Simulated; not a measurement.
**N₂ on a two-dimensional sheet of HfS₂ of the 1T type: a line through a two-coordinate scan**

One line of a two-coordinate grid on N₂ on a two-dimensional sheet of HfS₂ of the 1T type (12 atoms of substrate and one adsorbate in a 2 × 2 cell): distance N13-N14 is varied, at height of the N2 axis above the plane of S5 = 1.44 Å.

Program: an electronic-structure code. Level of theory: DFT PBE+D3(BJ), scalar-relativistic, plane waves, PAW. These are calculated values, not measurements.

17 further runs of the same task are left out: 1 that didn't finish, 16 set aside as unsound or not needed.

## Step 1: Starting point

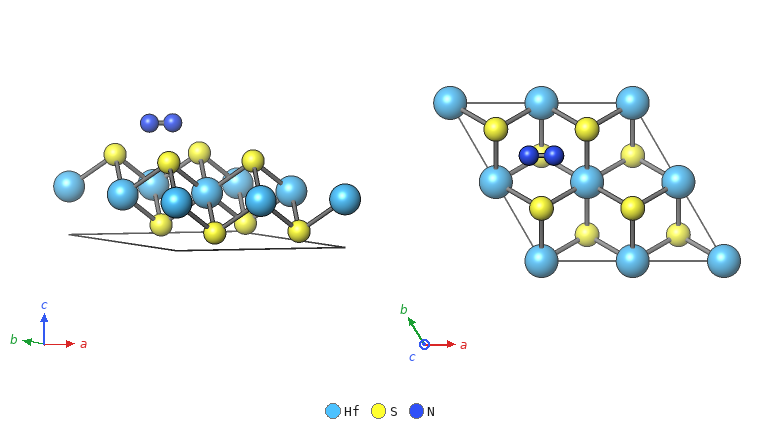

The starting structure, seen from the side (left, normal up) and from above (right) (hafnium blue, sulfur yellow, nitrogen blue; 1×1 surface cells, with atoms on the cell's edges repeated; the outline under the slab is one cell, and the vacuum is left out).

Structure file:

```xyz
14
Lattice="7.2369 0.0000 0.0000 -3.6184 6.2673 0.0000 0.0000 0.0000 20.9111" Properties=species:S:1:pos:R:3 pbc="T T T"
Hf    0.0000    0.0000    5.4555
Hf   -1.8092    3.1337    5.4555
Hf    3.6184    0.0000    5.4555
Hf    1.8092    3.1337    5.4555
S     0.0000    2.0891    6.9111
S    -1.8092    5.2228    6.9111
S     3.6184    2.0891    6.9111
S     1.8092    5.2228    6.9111
S     1.8092    1.0446    4.0000
S     0.0000    4.1782    4.0000
S     5.4277    1.0446    4.0000
S     3.6184    4.1782    4.0000
N    -0.5000    4.1782    8.3511
N     0.5000    4.1782    8.3511
```

This is the geometry of the first run shown, built on a cell relaxed beforehand with the same method.

## Step 2: The scan

Atoms count from 1 in the order of the input.

N2 lies flat over one site of a rigid substrate while its bond length and height are varied.

First coordinate, distance N13-N14: 8 values from 1.000 to 3.000 Å. Second coordinate, height of the N2 axis above the plane of S5: 8 values from 0.80 to 3.60 Å.

Nothing else is relaxed. Points are written as (first, second).

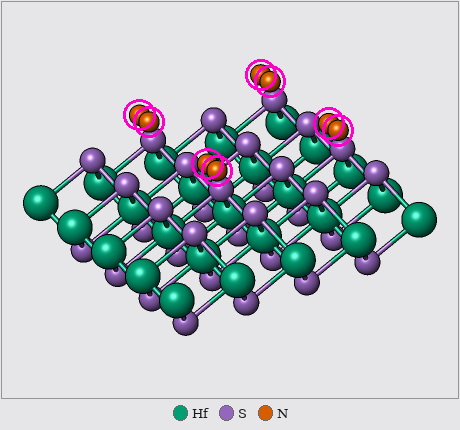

The geometry at (1.000 Å, 1.44 Å). Rings mark the moved atoms.

## Step 3: The run at (1.000 Å, 1.44 Å)

A dipole layer in the vacuum cancels the field that periodic copies would set up if the slab's two faces differ.

Contents of input.yaml:

```yaml
crystal:
  lattice:
    - [7.2368771685, -1.0e-10, 0.0]
    - [-3.6184385842, 6.2673194721, 0.0]
    - [0.0, 0.0, 20.9110906671]
  atoms:
    - { symbol: Hf, position: [0.0, 0.0, 0.2608924336] }
    - { symbol: Hf, position: [0.0, 0.5, 0.2608924336] }
    - { symbol: Hf, position: [0.5, 0.0, 0.2608924336] }
    - { symbol: Hf, position: [0.5, 0.5, 0.2608924336] }
    - { symbol: S, position: [0.1666666667, 0.3333333333, 0.3304988141] }
    - { symbol: S, position: [0.1666666667, 0.8333333333, 0.3304988141] }
    - { symbol: S, position: [0.6666666667, 0.3333333333, 0.3304988141] }
    - { symbol: S, position: [0.6666666667, 0.8333333333, 0.3304988141] }
    - { symbol: S, position: [0.3333333333, 0.1666666667, 0.1912860531] }
    - { symbol: S, position: [0.3333333333, 0.6666666667, 0.1912860531] }
    - { symbol: S, position: [0.8333333333, 0.1666666667, 0.1912860531] }
    - { symbol: S, position: [0.8333333333, 0.6666666667, 0.1912860531] }
    - { symbol: "N", position: [0.264242759, 0.6666666667, 0.3993617932] }
    - { symbol: "N", position: [0.4024239077, 0.6666666667, 0.3993617932] }
basis:
  ecutwfc: 420
kpoints:
  mp_grid: { grid: [6, 6, 1] }
hamiltonian:
  xc: pbe
  pseudopotentials: { kind: paw, paw: { folder: soft_1 } }
  dispersion: d3bj
scf:
  occupations: { method: gaussian, width: 0.05 }
output:
  forces: true
  eigenvalues: true
  write_density: true
  write_potential: true
  elf: true
  volumetric_format: npy
efield:
  axis: 3
  dipole_correction: true
  ramp_width: 0.04
```

Run with:

```bash
> dft run input.yaml --threads 2 --pin off --max-ram 6144MiB --backend cpu --events-out ev --progress --plain --runs-dir out
```

The log of the run (excerpt; [...] marks lines left out):

```text
Warning: RAYON_NUM_THREADS=2 ignored (pool sized by the plan → 2); use --threads N
[...]
Pseudopotentials: kind: paw
Pseudopotential: Hf, paw, valence charge 26, recommended cutoff 420 eV (normal), <dir>
Pseudopotential: S, paw, valence charge 6, recommended cutoff 420 eV (normal), <dir>
Pseudopotential: N, paw, valence charge 5, recommended cutoff 420 eV (normal), <dir>
Functional definition: PBE
[...]
Crystal: 14 atoms, lattice volume = 948.440 Å³
Basis set: ecut = 420 eV, 18441 PW (Γ), exchange–correlation on 100×100×288 points (8 copies of the dense FFT grid, shifted against one another)
Bands: 98, of which v1, the nominal top of the filled ones, is band 81 counted from 1 (80 counted from 0)
Symmetry: 2 space group operations
Space group: Cm (ITA 8), of the structure as read, at distance tolerance 9.8e-5 Å
k-points: 13 of 36 (time reversal used)
[...]
SCF iter   1: F=—  HF=-70896.412325 eV  |F-HF|=—  |Δ(HF+E_count)|=         —  Δρ=3.93e-2  dr2=1.63e1  ethr=3.10e-3  p=0.000 e·Å  D=1.49e-6 V/Å  ΔV_dip=-0.00 eV  dr2_dipole=1.68e-4  V_vac-E_F(+/−)=6.84/6.84 eV  ⟨swp⟩=6.8  Hψ=5800  notcnv=0  defer=20
[...]
SCF iter  11: F=-70891.274389 eV  HF=-70891.274389 eV  |F-HF|=7.63e-9  |Δ(HF+E_count)|=   4.76e-8  Δρ=1.97e-6  dr2=4.54e-8  ethr=6.17e-11  p=0.094 e·Å  D=1.80e-2 V/Å  ΔV_dip=-0.38 eV  dr2_dipole=1.60e-13  V_vac-E_F(+/−)=5.41/5.79 eV  ⟨swp⟩=22.5  Hψ=14042  notcnv=0
[...]
WARN: The output density's exchange-correlation potential varies sharply where the density is thin. Do not read a vacuum level from v_tot or v_xc, or from such a field of the output density. On a cell that repeats whose density bears no net charge and no dipole along the vacuum's axis use [...]
SCF converged after 11 iterations
Free energy (F): -70891.274389 eV
[...]
E sigma→0 (E₀):  -70891.274389 eV
Fermi energy:    -1.259746 eV
Dipole field:    D = 0.018005 V/Å  (p = 0.094374 e·Å, saw-weighted, corrected)
Work function:   Φ+ = 5.4085 eV   Φ− = 5.7851 eV
Levels:          The Fermi level and band energies are counted from a zero that moves with the ramp; work functions are not
[...]
--- Forces (eV/Å), atoms counted from 1 ---
  atom   1  Hf     0.00000000     0.04740608    -0.22663082
  atom   2  Hf    -0.17523365    -0.15122642    -0.57773166
  atom   3  Hf     0.00000000     0.01776633    -0.21406276
  atom   4  Hf     0.17523365    -0.15122642    -0.57773166
  atom   5  S     -0.00000000    -1.30959138    -0.99070860
  atom   6  S     -1.08097131     1.14157367    -1.79591284
  atom   7  S      0.00000000     0.02532672     0.10175859
  atom   8  S      1.08097131     1.14157367    -1.79591284
[...]
--- Band table (eV; the first three rows and the last of 13) ---
[...]
```

It took 2.8 min on 2 threads of Arm Neoverse N1, shared host; peak memory 1.7 GiB.

Read from this run: gap on the mesh 0.95 eV; ionisation potential 5.88 eV (top face), 6.26 eV (bottom face); electron affinity 4.94 eV (top face), 5.31 eV (bottom face); dipole along +c 0.094 e·Å per cell.

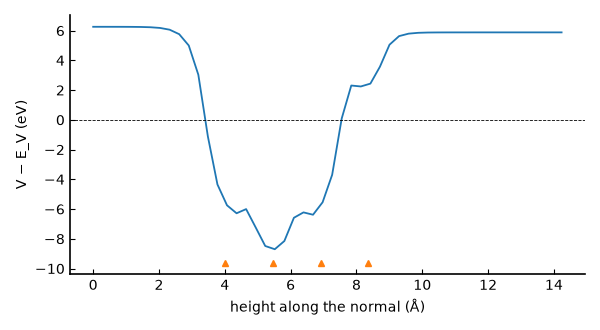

Plane-averaged electrostatic potential energy of an electron across the slab, counted from the valence-band top; triangles mark the atomic planes. The flat parts are the vacuum levels.

The maps below are laid out on this run's own conventional cell (a, b, c = 12.535, 7.237, 20.911 Å).

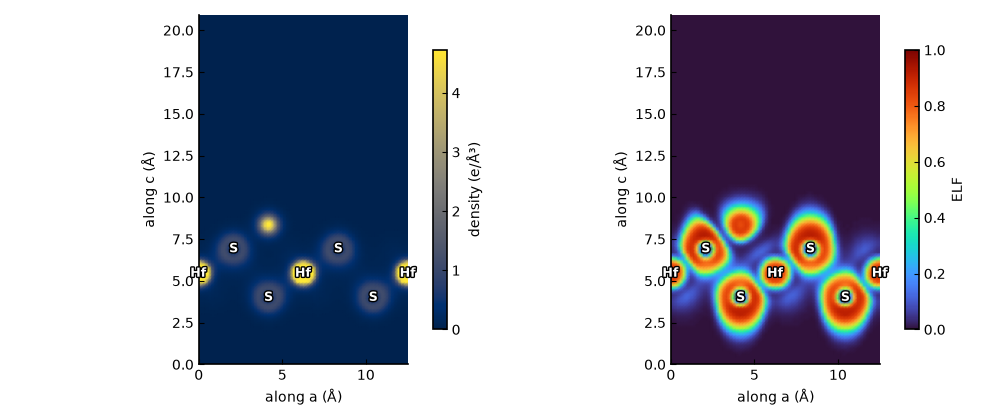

Density (left) and ELF (right) in a lattice plane of the grid's cell (edges 12.53 and 20.91 Å, at 0.000 of the third edge), which holds Hf and S. Only atoms in the plane are labelled; the density scale stops at 4.72 e/Å³. Both are smooth fields of the valence electrons: close to the nuclei they are not physical.

Maxima of ELF outside the ion cores: 0.96 beside N, off the lines to its neighbours, 0.8 Å from N; 0.92 beside S, off the lines to its neighbours, 0.8 Å from S; 0.87 on the S–Hf line, 0.8 Å from S.

## Step 4: Grid point (1.100 Å, 1.44 Å)

Changes to input.yaml since step 3:

```diff
@@ -18,4 +18,4 @@
     - { symbol: S, position: [0.8333333333, 0.6666666667, 0.1912860531] }
-    - { symbol: "N", position: [0.264242759, 0.6666666667, 0.3993617932] }
-    - { symbol: "N", position: [0.4024239077, 0.6666666667, 0.3993617932] }
+    - { symbol: "N", position: [0.2573337016, 0.6666666667, 0.3993617932] }
+    - { symbol: "N", position: [0.4093329651, 0.6666666667, 0.3993617932] }
 basis:
```

Run with:

```bash
> dft run input.yaml --threads 2 --pin off --max-ram 6144MiB --backend cpu --events-out ev --progress --plain --runs-dir out
```

The log of the run (excerpt; [...] marks lines left out):

```text
[...]
WARN: The output density's exchange-correlation potential varies sharply where the density is thin. Do not read a vacuum level from v_tot or v_xc, or from such a field of the output density. On a cell that repeats whose density bears no net charge and no dipole along the vacuum's axis use [...]
SCF converged after 11 iterations
Free energy (F): -70892.315504 eV
[...]
E sigma→0 (E₀):  -70892.315504 eV
Fermi energy:    -1.298517 eV
Dipole field:    D = 0.011082 V/Å  (p = 0.058085 e·Å, saw-weighted, corrected)
Work function:   Φ+ = 5.5392 eV   Φ− = 5.7710 eV
Levels:          The Fermi level and band energies are counted from a zero that moves with the ramp; work functions are not
[...]
--- Forces (eV/Å), atoms counted from 1 ---
  atom   1  Hf     0.00000000     0.09457165    -0.24868414
  atom   2  Hf    -0.16275689    -0.20904942    -0.60547288
  atom   3  Hf     0.00000000     0.00283342    -0.18789306
  atom   4  Hf     0.16275689    -0.20904942    -0.60547288
  atom   5  S     -0.00000000    -1.27303165    -0.96158808
  atom   6  S     -0.85520232     1.10076997    -1.69048285
  atom   7  S      0.00000000     0.02942698     0.09735480
  atom   8  S      0.85520232     1.10076997    -1.69048285
[...]
--- Band table (eV; the first three rows and the last of 13) ---
[...]
```

Wall time 2.7 min (2 threads of Arm Neoverse N1, shared host); peak memory 1.7 GiB.

Read from this run: gap on the mesh 0.82 eV; ionisation potential 5.95 eV (top face), 6.18 eV (bottom face); electron affinity 5.13 eV (top face), 5.36 eV (bottom face); dipole along +c 0.058 e·Å per cell.

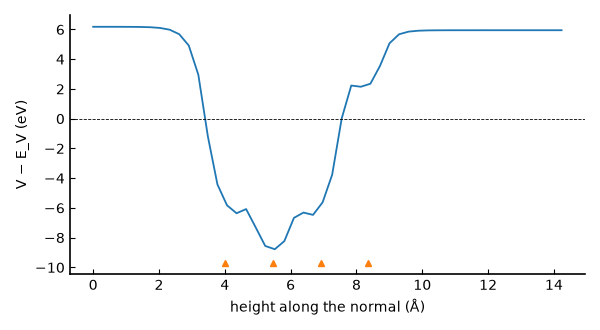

Plane-averaged electrostatic potential energy of an electron across the slab, counted from the valence-band top; triangles mark the atomic planes. The flat parts are the vacuum levels.

The maps below are laid out on this run's own conventional cell (a, b, c = 12.535, 7.237, 20.911 Å).

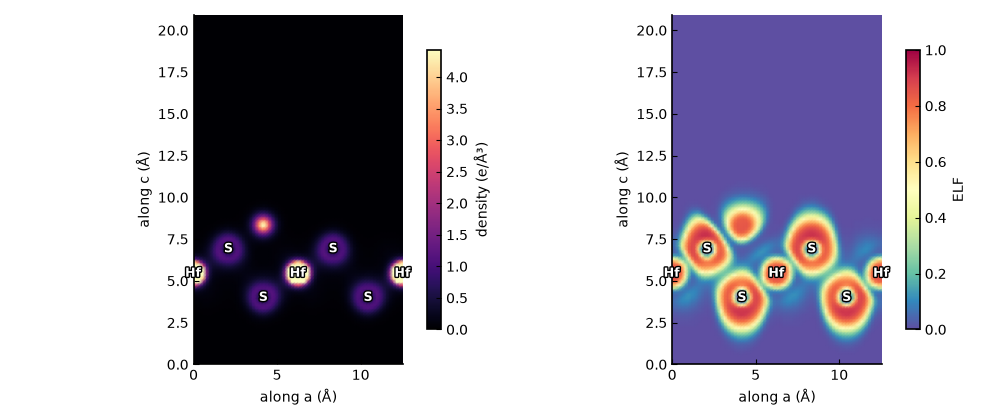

Density (left) and ELF (right) in a lattice plane of the grid's cell (edges 12.53 and 20.91 Å, at 0.000 of the third edge), which holds Hf and S. Only atoms in the plane are labelled; the density scale stops at 4.43 e/Å³. Both are smooth fields of the valence electrons: close to the nuclei they are not physical.

Outside the cores ELF peaks at 0.95 beside N, off the lines to its neighbours, 0.7 Å from N; 0.92 beside S, off the lines to its neighbours, 0.8 Å from S; 0.88 on the S–Hf line, 0.9 Å from S.

## Step 5: The run at (1.269 Å, 1.44 Å)

Changes to input.yaml since step 4:

```diff
@@ -18,4 +18,4 @@
     - { symbol: S, position: [0.8333333333, 0.6666666667, 0.1912860531] }
-    - { symbol: "N", position: [0.2573337016, 0.6666666667, 0.3993617932] }
-    - { symbol: "N", position: [0.4093329651, 0.6666666667, 0.3993617932] }
+    - { symbol: "N", position: [0.2456573945, 0.6666666667, 0.3993617932] }
+    - { symbol: "N", position: [0.4210092722, 0.6666666667, 0.3993617932] }
 basis:
@@ -33,6 +33,2 @@
   eigenvalues: true
-  write_density: true
-  write_potential: true
-  elf: true
-  volumetric_format: npy
 efield:
```

Run with:

```bash
> dft run input.yaml --threads 2 --pin off --max-ram 6144MiB --backend cpu --events-out ev --progress --plain --runs-dir out
```

The log of the run (excerpt; [...] marks lines left out):

```text
Warning: RAYON_NUM_THREADS=2 ignored (pool sized by the plan → 2); use --threads N
[...]
[... 5 set-up lines as earlier in the session ...]
[...]
Crystal: 14 atoms, lattice volume = 948.440 Å³
Basis set: ecut = 420 eV, 18441 PW (Γ), exchange–correlation on 100×100×288 points (8 copies of the dense FFT grid, shifted against one another)
Bands: 98, of which v1, the nominal top of the filled ones, is band 81 counted from 1 (80 counted from 0)
[... 2 set-up lines as earlier in the session ...]
k-points: 13 of 36 (time reversal used)
[...]
SCF converged after 12 iterations
Free energy (F): -70891.279192 eV
[...]
E sigma→0 (E₀):  -70891.279192 eV
Fermi energy:    -1.372436 eV
Dipole field:    D = -0.001904 V/Å  (p = -0.009982 e·Å, saw-weighted, corrected)
Work function:   Φ+ = 5.7834 eV   Φ− = 5.7436 eV
Levels:          The Fermi level and band energies are counted from a zero that moves with the ramp; work functions are not
[...]
--- Forces (eV/Å), atoms counted from 1 ---
  atom   1  Hf     0.00000000     0.18829166    -0.30087344
  atom   2  Hf    -0.13634590    -0.32066764    -0.64730647
  atom   3  Hf    -0.00000000    -0.02676629    -0.13767930
  atom   4  Hf     0.13634590    -0.32066764    -0.64730647
  atom   5  S     -0.00000000    -1.18489617    -0.87697811
  atom   6  S     -0.34851694     0.94097388    -1.35677207
  atom   7  S      0.00000000     0.03727682     0.08911099
  atom   8  S      0.34851694     0.94097388    -1.35677207
[...]
--- Band table (eV; the first three rows and the last of 13) ---
[...]
```

Wall time 2.7 min (2 threads of Arm Neoverse N1, shared host); peak memory 1.7 GiB.

From the log: gap on the mesh 0.52 eV (a mesh can miss band crossings, so it may be none); dipole along +c -0.010 e·Å per cell.

## Step 6: Grid point (1.531 Å, 1.44 Å)

Changes to input.yaml since step 5:

```diff
@@ -18,4 +18,4 @@
     - { symbol: S, position: [0.8333333333, 0.6666666667, 0.1912860531] }
-    - { symbol: "N", position: [0.2456573945, 0.6666666667, 0.3993617932] }
-    - { symbol: "N", position: [0.4210092722, 0.6666666667, 0.3993617932] }
+    - { symbol: "N", position: [0.227555664, 0.6666666667, 0.3993617932] }
+    - { symbol: "N", position: [0.4391110026, 0.6666666667, 0.3993617932] }
 basis:
```

Run with:

```bash
> dft run input.yaml --threads 2 --pin off --max-ram 6144MiB --backend cpu --events-out ev --progress --plain --runs-dir out
```

The log of the run (excerpt; [...] marks lines left out):

```text
[...]
SCF converged after 13 iterations
Free energy (F): -70888.234336 eV
[...]
E sigma→0 (E₀):  -70888.231311 eV
Entropy (-TS):   -0.006050 eV (-0.432 meV/atom)
Fermi energy:    -1.405177 eV
Dipole field:    D = -0.018472 V/Å  (p = -0.096817 e·Å, saw-weighted, corrected)
Work function:   Φ+ = 6.0310 eV   Φ− = 5.6447 eV
Levels:          The Fermi level and band energies are counted from a zero that moves with the ramp; work functions are not
[...]
--- Forces (eV/Å), atoms counted from 1 ---
  atom   1  Hf     0.00000000     0.45762661    -0.48662504
  atom   2  Hf    -0.07682249    -0.49889904    -0.62129584
  atom   3  Hf     0.00000000     0.00674766    -0.16950142
  atom   4  Hf     0.07682249    -0.49889904    -0.62129584
  atom   5  S     -0.00000000    -1.04885810    -0.70634889
  atom   6  S      0.58343638     0.45015366    -0.37060245
  atom   7  S      0.00000000     0.06415037     0.08209655
  atom   8  S     -0.58343638     0.45015366    -0.37060245
[...]
--- Band table (eV; the first three rows and the last of 13) ---
[...]
```

It took 2.4 min on 2 threads of Arm Neoverse N1, shared host; peak memory 1.7 GiB.

From the log: work function 6.03 eV (top face), 5.64 eV (bottom face); dipole along +c -0.097 e·Å per cell.

## Step 7: The run at (1.845 Å, 1.44 Å)

Changes to input.yaml since step 6:

```diff
@@ -18,4 +18,4 @@
     - { symbol: S, position: [0.8333333333, 0.6666666667, 0.1912860531] }
-    - { symbol: "N", position: [0.227555664, 0.6666666667, 0.3993617932] }
-    - { symbol: "N", position: [0.4391110026, 0.6666666667, 0.3993617932] }
+    - { symbol: "N", position: [0.2058612237, 0.6666666667, 0.3993617932] }
+    - { symbol: "N", position: [0.460805443, 0.6666666667, 0.3993617932] }
 basis:
```

Run with:

```bash
> dft run input.yaml --threads 2 --pin off --max-ram 6144MiB --backend cpu --events-out ev --progress --plain --runs-dir out
```

The log of the run (excerpt; [...] marks lines left out):

```text
Warning: RAYON_NUM_THREADS=2 ignored (pool sized by the plan → 2); use --threads N
[...]
[... 5 set-up lines as earlier in the session ...]
[...]
Crystal: 14 atoms, lattice volume = 948.440 Å³
Basis set: ecut = 420 eV, 18441 PW (Γ), exchange–correlation on 100×100×288 points (8 copies of the dense FFT grid, shifted against one another)
Bands: 98, of which v1, the nominal top of the filled ones, is band 81 counted from 1 (80 counted from 0)
[... 2 set-up lines as earlier in the session ...]
k-points: 13 of 36 (time reversal used)
[...]
SCF converged after 16 iterations
Free energy (F): -70886.020907 eV
[...]
E sigma→0 (E₀):  -70886.010670 eV
Entropy (-TS):   -0.020475 eV (-1.462 meV/atom)
Fermi energy:    -1.354255 eV
Dipole field:    D = -0.032286 V/Å  (p = -0.169226 e·Å, saw-weighted, corrected)
Work function:   Φ+ = 6.1552 eV   Φ− = 5.4800 eV
Levels:          The Fermi level and band energies are counted from a zero that moves with the ramp; work functions are not
[...]
--- Forces (eV/Å), atoms counted from 1 ---
  atom   1  Hf     0.00000000     0.80347710    -0.49913725
  atom   2  Hf     0.18627925    -0.63138864     0.01430192
  atom   3  Hf     0.00000000     0.37033711    -0.58250618
  atom   4  Hf    -0.18627925    -0.63138864     0.01430192
  atom   5  S     -0.00000000    -0.91825257    -0.73436360
  atom   6  S      1.50562755    -0.51998474     1.56407241
  atom   7  S      0.00000000     0.03471999     0.03677490
  atom   8  S     -1.50562755    -0.51998474     1.56407241
[...]
--- Band table (eV; the first three rows and the last of 13) ---
[...]
```

It took 2.4 min on 2 threads of Arm Neoverse N1, shared host; peak memory 1.7 GiB.

This gives work function 6.16 eV (top face), 5.48 eV (bottom face); dipole along +c -0.169 e·Å per cell.

## Step 8: Grid point (2.199 Å, 1.44 Å)

Changes to input.yaml since step 7:

```diff
@@ -18,4 +18,4 @@
     - { symbol: S, position: [0.8333333333, 0.6666666667, 0.1912860531] }
-    - { symbol: "N", position: [0.2058612237, 0.6666666667, 0.3993617932] }
-    - { symbol: "N", position: [0.460805443, 0.6666666667, 0.3993617932] }
+    - { symbol: "N", position: [0.1814031604, 0.6666666667, 0.3993617932] }
+    - { symbol: "N", position: [0.4852635063, 0.6666666667, 0.3993617932] }
 basis:
```

Run with:

```bash
> dft run input.yaml --threads 2 --pin off --max-ram 6144MiB --backend cpu --events-out ev --progress --plain --runs-dir out
```

The log of the run (excerpt; [...] marks lines left out):

```text
[...]
SCF converged after 12 iterations
Free energy (F): -70885.266596 eV
[...]
E sigma→0 (E₀):  -70885.261849 eV
Entropy (-TS):   -0.009492 eV (-0.678 meV/atom)
Fermi energy:    -1.406456 eV
Dipole field:    D = -0.041279 V/Å  (p = -0.216362 e·Å, saw-weighted, corrected)
Work function:   Φ+ = 6.3171 eV   Φ− = 5.4539 eV
Levels:          The Fermi level and band energies are counted from a zero that moves with the ramp; work functions are not
[...]
--- Forces (eV/Å), atoms counted from 1 ---
  atom   1  Hf     0.00000000     0.67067182    -0.32422416
  atom   2  Hf     0.32058120    -0.58120623     0.48465665
  atom   3  Hf     0.00000000     0.49112552    -0.68369104
  atom   4  Hf    -0.32058120    -0.58120623     0.48465665
  atom   5  S     -0.00000000    -0.77342747    -0.81128938
  atom   6  S      1.45940739    -0.84154069     2.29605160
  atom   7  S     -0.00000000    -0.03246624    -0.03615878
  atom   8  S     -1.45940739    -0.84154069     2.29605160
[...]
--- Band table (eV; the first three rows and the last of 13) ---
[...]
```

Run time: 2 min. Hardware: 2 threads of Arm Neoverse N1, shared host; peak memory 1.7 GiB.

Read from this run: work function 6.32 eV (top face), 5.45 eV (bottom face); dipole along +c -0.216 e·Å per cell.

(Continued in part 2 of 2.)
